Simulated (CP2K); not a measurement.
# SiNH4O2 (SMILES N[Si](O)O): UB3LYP/6-31G(d) (spherical functions)

What is the vertical ionisation energy of SiNH4O2 at UB3LYP/6-31G* (spherical functions)? 

The calculation is run with CP2K 2026.2.

**1. Starting point**

SiNH4O2: 8 atoms, total charge 0, spin state doublet. SMILES: `N[Si](O)O`. Geometry: relaxed at PBE0-D4/def2-TZVP. This is one conformer, not always the lowest.

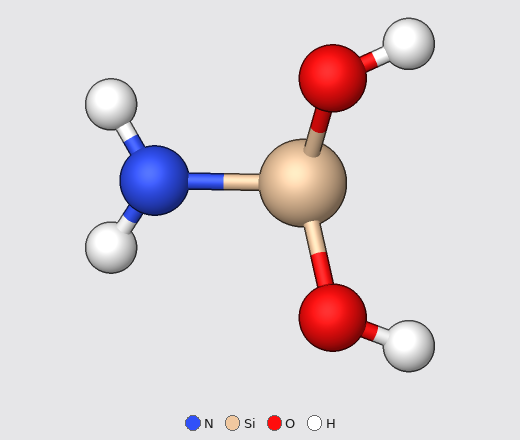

The structure, seen from a chosen angle (nitrogen blue, silicon light orange, oxygen red, hydrogen white).

**2. A single-point energy at UB3LYP/6-31G(d) (spherical functions)**

gas.inp reads:

```
&GLOBAL
  PROJECT gas
  RUN_TYPE ENERGY
  PRINT_LEVEL MEDIUM
&END GLOBAL
&FORCE_EVAL
  METHOD QS
  &DFT
    BASIS_SET_FILE_NAME ./6_31gs.basis
    POTENTIAL_FILE_NAME POTENTIAL
    MULTIPLICITY 2
    LSD T
    &QS
      METHOD GAPW
      EPS_DEFAULT 1.0E-10
    &END QS
    ! real-space grids
    &MGRID
      CUTOFF 280
      REL_CUTOFF 50
      NGRIDS 4
    &END MGRID
    &POISSON
      PERIODIC NONE
      POISSON_SOLVER MULTIPOLE
    &END POISSON
    ! self-consistent field
    &SCF
      SCF_GUESS ATOMIC
      EPS_SCF 1.0E-07
      MAX_SCF 100
      ADDED_MOS 10
      &DIAGONALIZATION
        ALGORITHM STANDARD
      &END DIAGONALIZATION
      &MIXING
        METHOD DIRECT_P_MIXING
        ALPHA 0.4
      &END MIXING
    &END SCF
    &XC
      &XC_FUNCTIONAL
        &HYB_GGA_XC_B3LYP
        &END HYB_GGA_XC_B3LYP
      &END XC_FUNCTIONAL
      &HF
        FRACTION 0.2
        &SCREENING
          EPS_SCHWARZ 1.0E-10
        &END SCREENING
        &MEMORY
          MAX_MEMORY 1050
        &END MEMORY
      &END HF
    &END XC
    ! extra output
    &PRINT
      &MOMENTS
        PERIODIC F
        REFERENCE COM
        MAX_MOMENT 1
      &END MOMENTS
      &MO ON
        ENERGIES T
        OCCUPATION_NUMBERS T
        NDIGITS 6
        &EACH
          QS_SCF 0
        &END EACH
        ADD_LAST NUMERIC
      &END MO
      &LOWDIN ON
      &END LOWDIN
      &HIRSHFELD OFF
      &END HIRSHFELD
    &END PRINT
  &END DFT
  &SUBSYS
    &CELL
      ABC 10.7 11.3 7.7
      PERIODIC NONE
    &END CELL
    &COORD
      N     -0.498000     1.267000     0.129300
      Si     0.096000    -0.243600    -0.376000
      O      1.641600    -0.288300     0.202600
      O     -0.956500    -1.334700     0.277900
      H      0.071200     2.094000     0.065100
      H     -1.483600     1.467400     0.110500
      H      2.250900    -0.848000    -0.280900
      H     -1.029400    -2.171000    -0.184200
    &END COORD
    &TOPOLOGY
      &CENTER_COORDINATES
      &END CENTER_COORDINATES
    &END TOPOLOGY
    &KIND N
      BASIS_SET 6-31Gs
      POTENTIAL ALL
      LEBEDEV_GRID 194
      RADIAL_GRID 100
    &END KIND
    &KIND Si
      BASIS_SET 6-31Gs
      POTENTIAL ALL
      LEBEDEV_GRID 194
      RADIAL_GRID 100
    &END KIND
    &KIND O
      BASIS_SET 6-31Gs
      POTENTIAL ALL
      LEBEDEV_GRID 194
      RADIAL_GRID 100
    &END KIND
    &KIND H
      BASIS_SET 6-31Gs
      POTENTIAL ALL
      LEBEDEV_GRID 194
      RADIAL_GRID 100
    &END KIND
  &END SUBSYS
&END FORCE_EVAL
```

On the command line:

```
$ OMP_NUM_THREADS=1 cp2k.psmp gas.inp > gas.out
```

The program printed:

```text
CP2K| version string:                                       CP2K version 2026.2
[...]
 GLOBAL| Method name                                                        CP2K
[...]
 GLOBAL| Run type                                                         ENERGY
[...]
 DFT| Spin unrestricted (spin-polarized) Kohn-Sham calculation               UKS
 DFT| Multiplicity                                                             2
[...]
 DFT| Charge                                                                   0
[...]
 FUNCTIONAL| HYB_GGA_XC_B3LYP:
[...]
 QS| Method:                                                                GAPW
[...]
 QS| Density cutoff [a.u.]:                                                140.0
[...]
 QS| Relative density cutoff [a.u.]:                                        25.0
[...]
                             - Atoms:                                          8
[...]
                             - Spherical basis functions:                     68
[...]
 Number of electrons:                                                         21
[...]
     1 P_Mix/Diag. 0.40E+00   15.6     0.29904596      -497.7319259752 -4.98E+02
[...]
    18 DIIS/Diag.  0.15E-06    7.6     0.00000010      -497.1414574586  1.02E-12
  *** SCF run converged in    18 steps ***
[...]
  Overlap energy of the core charge distribution:               0.00000066387336
  Self energy of the core charge distribution:               -324.92212027912677
  Core Hamiltonian energy:                                   -179.54330831931992
  Hartree energy:                                              94.08347808070636
  Exchange-correlation energy:                                -13.84035146563546
  Hartree-Fock Exchange energy:                                -9.00192580511488
[...]
  Ideal and single determinant S**2 :                    0.750000       0.751694
[...]
                     Mulliken Population Analysis
 #  Atom  Element  Kind  Atomic population (alpha,beta) Net charge  Spin moment
       1     N        1         3.969495     3.858296    -0.827791     0.111199
       2     Si       2         7.042297     6.275176     0.682528     0.767121
       3     O        3         4.377632     4.307702    -0.685334     0.069930
       4     O        3         4.377593     4.307722    -0.685315     0.069871
       5     H        4         0.331449     0.334681     0.333870    -0.003233
       6     H        4         0.331303     0.334535     0.334162    -0.003232
       7     H        4         0.284959     0.290795     0.424247    -0.005836
       8     H        4         0.285273     0.291093     0.423634    -0.005820
 # Total charge and spin       21.000000    20.000000    -0.000000     1.000000
[...]
  Dipole moment [Debye]
    X=  0.1034472E+00 Y= -0.3763539E+00 Z= -0.1966856E+01  Total=      2.0052096
 ENERGY| Total FORCE_EVAL ( QS ) energy [hartree]           -497.141457458591617
[...]
```

Run time: 2.5 min. Hardware: 1 thread of AMD EPYC, shared host; peak memory 0.73 GiB.

**3. The singlet cation at the same level**

molecule.inp reads:

```
&GLOBAL
  PROJECT_NAME molecule
  RUN_TYPE ENERGY
  PRINT_LEVEL MEDIUM
&END GLOBAL

&FORCE_EVAL
  METHOD QUICKSTEP
  &DFT
    BASIS_SET_FILE_NAME ./6_31gs.basis
    POTENTIAL_FILE_NAME POTENTIAL
    CHARGE 1
    &QS
      METHOD GAPW
      EPS_DEFAULT 1.0E-10
    &END QS
    &MGRID
      CUTOFF 280
      REL_CUTOFF 50
      NGRIDS 4
    &END MGRID
    &POISSON
      PERIODIC NONE
      POISSON_SOLVER MULTIPOLE
    &END POISSON
    &SCF
      SCF_GUESS ATOMIC
      EPS_SCF 1.0E-07
      MAX_SCF 100
      ADDED_MOS 10
      &DIAGONALIZATION
        ALGORITHM STANDARD
      &END DIAGONALIZATION
      &MIXING
        METHOD DIRECT_P_MIXING
        ALPHA 0.4
      &END MIXING
    &END SCF
    &XC
      &XC_FUNCTIONAL
        &HYB_GGA_XC_B3LYP
        &END HYB_GGA_XC_B3LYP
      &END XC_FUNCTIONAL
      &HF
        FRACTION 0.2
        &SCREENING
          EPS_SCHWARZ 1.0E-10
        &END SCREENING
        &MEMORY
          MAX_MEMORY 1050
        &END MEMORY
      &END HF
    &END XC
    &PRINT
      &MOMENTS
        PERIODIC F
        REFERENCE COM
        MAX_MOMENT 1
      &END MOMENTS
      &MO ON
        ENERGIES T
        OCCUPATION_NUMBERS T
        NDIGITS 6
        &EACH
          QS_SCF 0
        &END EACH
        ADD_LAST NUMERIC
      &END MO
      &LOWDIN ON
      &END LOWDIN
      &HIRSHFELD OFF
      &END HIRSHFELD
    &END PRINT
  &END DFT
  &SUBSYS
    &CELL
      ABC 10.7 11.3 7.7
      PERIODIC NONE
    &END CELL
    &COORD
      N      4.468350     6.955500     4.028350
      Si     5.062350     5.444900     3.523050
      O      6.607950     5.400200     4.101650
      O      4.009850     4.353800     4.176950
      H      5.037550     7.782500     3.964150
      H      3.482750     7.155900     4.009550
      H      7.217250     4.840500     3.618150
      H      3.936950     3.517500     3.714850
    &END COORD
    &KIND N
      BASIS_SET 6-31Gs
      POTENTIAL ALL
      LEBEDEV_GRID 194
      RADIAL_GRID 100
    &END KIND
    &KIND Si
      BASIS_SET 6-31Gs
      POTENTIAL ALL
      LEBEDEV_GRID 194
      RADIAL_GRID 100
    &END KIND
    &KIND O
      BASIS_SET 6-31Gs
      POTENTIAL ALL
      LEBEDEV_GRID 194
      RADIAL_GRID 100
    &END KIND
    &KIND H
      BASIS_SET 6-31Gs
      POTENTIAL ALL
      LEBEDEV_GRID 194
      RADIAL_GRID 100
    &END KIND
  &END SUBSYS
&END FORCE_EVAL
```

On the command line:

```
$ OMP_NUM_THREADS=1 cp2k.psmp molecule.inp > molecule.out
```

The program printed, shortened:

```text
CP2K| version string:                                       CP2K version 2026.2
[...]
 GLOBAL| Method name                                                        CP2K
[...]
 GLOBAL| Run type                                                         ENERGY
[...]
 DFT| Spin restricted Kohn-Sham (RKS) calculation                            RKS
 DFT| Multiplicity                                                             1
[...]
 DFT| Charge                                                                   1
[...]
 FUNCTIONAL| HYB_GGA_XC_B3LYP:
[...]
 QS| Method:                                                                GAPW
[...]
 QS| Density cutoff [a.u.]:                                                140.0
[...]
 QS| Relative density cutoff [a.u.]:                                        25.0
[...]
                             - Atoms:                                          8
[...]
                             - Spherical basis functions:                     68
[...]
 Number of electrons:                                                         40
[...]
     1 P_Mix/Diag. 0.40E+00   17.7     0.52540635      -490.4328616179 -4.90E+02
[...]
    17 DIIS/Diag.  0.17E-06    7.6     0.00000009      -496.8723168501  4.32E-12
  *** SCF run converged in    17 steps ***
[...]
  Overlap energy of the core charge distribution:               0.00000066387336
  Self energy of the core charge distribution:               -324.92212027912677
  Core Hamiltonian energy:                                   -180.05754991564521
  Hartree energy:                                              94.54404191394971
  Exchange-correlation energy:                                -13.55133204269644
  Hartree-Fock Exchange energy:                                -8.92566912868344
[...]
                     Mulliken Population Analysis
 #  Atom  Element  Kind  Atomic population                           Net charge
       1     N        1          7.721141                             -0.721141
       2     Si       2         12.889348                              1.110652
       3     O        3          8.588041                             -0.588041
       4     O        3          8.588261                             -0.588261
[...]
  Dipole moment [Debye]
    X=  0.2373151E-01 Y= -0.3314896E+00 Z= -0.4057913E+01  Total=      4.0714991
 ENERGY| Total FORCE_EVAL ( QS ) energy [hartree]           -496.872316850122445
[...]
```

Wall time 2.3 min (1 thread of AMD EPYC, shared host); peak memory 0.61 GiB.

**4. Results**

At UB3LYP/6-31G* (spherical functions):

| quantity | value |
| --- | --- |
| doublet SiNH4O2: total energy | -497.14146 Eh |
| doublet SiNH4O2: dipole moment | 2.01 D |
| doublet SiNH4O2: HOMO energy (highest over α and β) | -4.69 eV |
| doublet SiNH4O2: LUMO energy (lowest over α and β) | -1.69 eV |
| doublet SiNH4O2: ⟨S²⟩ | 0.752 |
| singlet cation: total energy | -496.87232 Eh |
| singlet cation: HOMO energy | -13.96 eV |
| singlet cation: LUMO energy | -9.85 eV |
| singlet cation: HOMO–LUMO gap | 4.11 eV |
| vertical ionisation energy (to the singlet cation) | 7.324 eV |

What this shows: The vertical ionisation energy comes to 7.32 eV (169 kcal/mol). Only the singlet of the ionised species was computed; a triplet could lie lower.
